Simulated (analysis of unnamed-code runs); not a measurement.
# Configuration coordinates: V_F in LiF

An F vacancy (V_F) in LiF (Fm3̄m), in a supercell of 64 atoms, r²SCAN. The upper curve is the defect before it captures an electron that waits at the conduction-band edge, the lower one after the capture. Points are runs on the straight line between the two relaxed structures, lines harmonic fits.

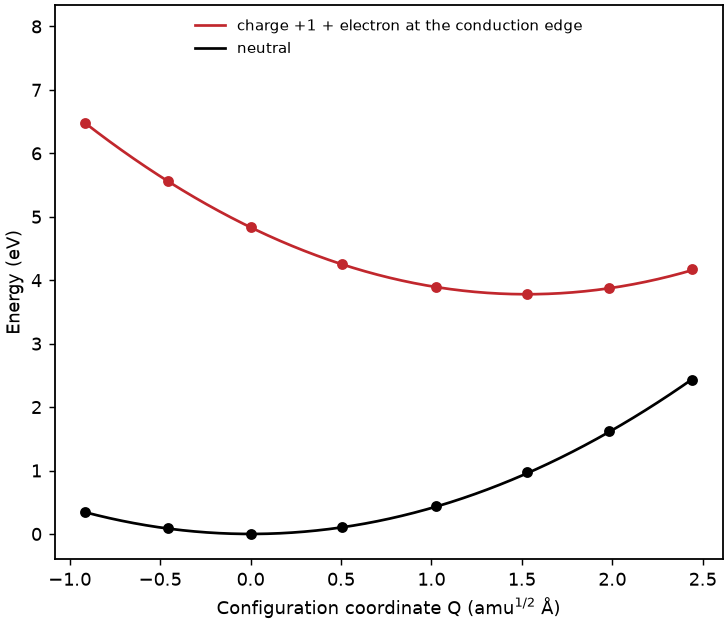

The two minima lie 1.53 amu¹ᐟ² Å apart, and the upper one is 3.78 eV higher. That 3.78 eV is the energy set free when the electron is captured. The curves stay far apart near the minima, so no thermal barrier can be read off; the rate hangs on how far the vibrational states of the two overlap. The curvatures amount to vibrations of 58 meV below and 62 meV above; with the relaxation energies of 0.97 and 1.06 eV this gives Huang–Rhys factors of 16.6 and 17.2. One effective coordinate stands for all vibrations here.

Unless a measurement is named, the values are calculated.

Measured cost of this study's runs, whether or not they are used above, all on 4 threads of Arm Neoverse V2, shared host:

| run | level | formula | atoms | charge | k-mesh | cutoff | runs | wall time |
| --- | --- | --- | --- | --- | --- | --- | --- | --- |
| relaxation of atoms | r2SCAN, spin-polarised | Li32F31 | 63 | 0 | 1×1×1 | 500 eV | 1 | 65 s |
| relaxation of atoms | r2SCAN | Li32F31 | 63 | +1 | 1×1×1 | 500 eV | 1 | 33 s |
| relaxation of atoms | r2SCAN | Li32F31 | 63 | -1 | 1×1×1 | 500 eV | 1 | 27 s |
| write-host-input (post-processing) | r2SCAN | LiF | 2 | 0 | – | – | 2 | 0.25 to 0.3 s each |
| SCF | r2SCAN | LiF | 8 | 0 | 2×2×2 | 500 eV | 1 | 0.46 s |
| SCF and fields at the nuclei, from a saved state | r2SCAN, spin-polarised | Li32F31 | 63 | 0 | 1×1×1 | 500 eV | 1 | 20 s |
| SCF, from a saved state | r2SCAN | Li32F31 | 63 | +1 | 1×1×1 | 500 eV | 9 | 3.3 to 8.2 s each |
| SCF, from a saved state | r2SCAN, spin-polarised | Li32F31 | 63 | 0 | 1×1×1 | 500 eV | 28 | 4.3 to 32 s each |
| SCF, from a saved state | r2SCAN | Li32F31 | 63 | -1 | 1×1×1 | 500 eV | 1 | 3.7 s |
| SCF and bands | r2SCAN | LiF | 8 | 0 | 2×2×2 | 500 eV | 1 | 2 s |
| place-levels (post-processing) | r2SCAN | Li32F31 | 63 | 0 | – | – | 1 | 0.29 s |
| relaxation of atoms, from a saved state | r2SCAN, spin-polarised | Li32F31 | 63 | 0 | 1×1×1 | 500 eV | 1 | 64 s |
| phonons of some atoms, from a saved state | r2SCAN, spin-polarised | Li32F31 | 63 | 0 | 1×1×1 | 500 eV | 1 | 17 min |
| sum-sidebands (post-processing) | r2SCAN | Li32F31 | 63 | 0 | – | – | 2 | 0.38 to 0.85 s each |

Each time is that of one step. Some steps read the files of earlier runs, which need not all be listed here.
